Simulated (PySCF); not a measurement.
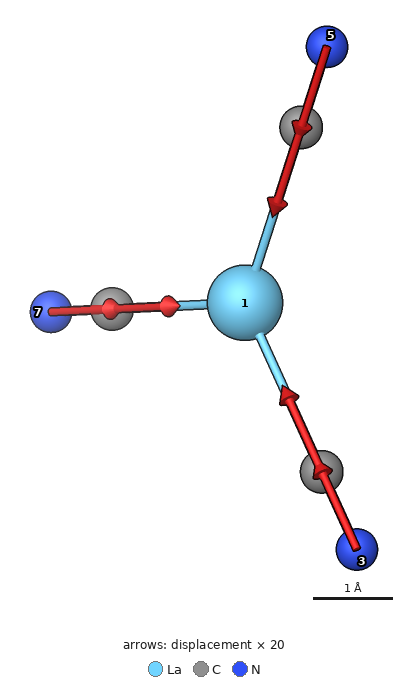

A relaxation of LaC3N3. The starting structure is drawn; red arrows show the displacements, 20 times their true length. The two geometries are superimposed by the best rigid fit.

The picture is a ball-and-stick view, seen from a free direction.

All numbers below come from RKS PBE0, La lcecp-1-SVP with ECP46, C def2-SVP, N def2-SVP; non-relativistic Hamiltonian with scalar-relativistic core potentials; density fitting in PySCF 2.14.0. Settings: symmetry kept (D3h).

**Describe the change and its energy.**

The energy falls by 1.49 kcal/mol in 5 geometry steps. The largest force component goes from 0.36 to 0.00048 eV/Å. The largest moves after the best rigid fit, 0.069 Å, are those of N atoms. By element the largest moves are N 0.069 Å, C 0.066 Å. La stays in place. Near-neighbour distances that change, for instance: C–La 2.546 → 2.480 Å. The run took 25 s on 2 threads of Intel(R) Xeon(R) 6975P-C (Granite Rapids) (shared host), peak memory 0.94 GiB.
